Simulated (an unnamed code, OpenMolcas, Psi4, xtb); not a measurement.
## Ligand exchange: KBr + NOF → KF + NBrO

Gas-phase species: KBr, singlet; NOF (nitrosyl fluoride) `O=NF`, singlet; KF, singlet; NBrO (nitrosyl bromide) `O=NBr`, singlet. The partners trade Br for F: K–Br and N–F bonds give way to K–F and N–Br.

Shapes, held fixed at every level: PBE0-D4/def2-TZVP. Programs: unnamed code, OpenMolcas 26.06, Psi4 1.11, xtb 6.7.1. A level may come from different programs for different species; with the same settings they agree closely. Electronic energies: no zero-point or thermal term.

```
                             level                    kind  ΔE (kJ/mol)
                          GFN0-xTB          semi-empirical       -144.9
                         HF/STO-3G            Hartree–Fock       +353.7
                      SVWN5/STO-3G                     LDA       +208.7
                        PBE/STO-3G                     GGA       +197.3
                     revPBE/STO-3G                     GGA       +196.2
                  CAM-B3LYP/STO-3G  range-separated hybrid       +253.0
                      HSE06/STO-3G  range-separated hybrid       +244.0
                    RPA@PBE/STO-3G                     RPA       +203.8
B3LYP/6-31G* (Cartesian functions)           global hybrid        +30.2
```

B3LYP/6-31G* (Cartesian functions) gives ΔE = +30.2 kJ/mol; the levels span -144.9 to +353.7. They disagree on the sign: 8 of 9 are positive. GFN0-xTB strays far from the other rows. The median of the levels is +203.8. No measured value is set beside it here. Relativity is left out for Br. Sets without diffuse functions underbind ionic bonds of s-block metals. Rows in sets without polarisation functions are far from converged.

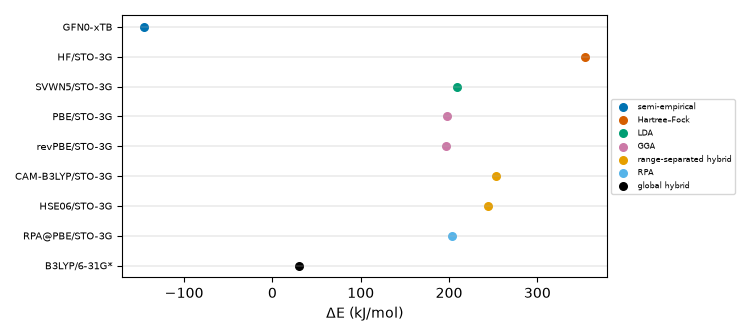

The values of the table, level by level.

Cost: PBE0-D4/def2-TZVP vibrational analysis in the unnamed code (3 runs, 2 to 3 atoms), 3.5 to 13 s each on 2 threads. Some hosts were shared, so the times are rough. The unnamed code was a development build.
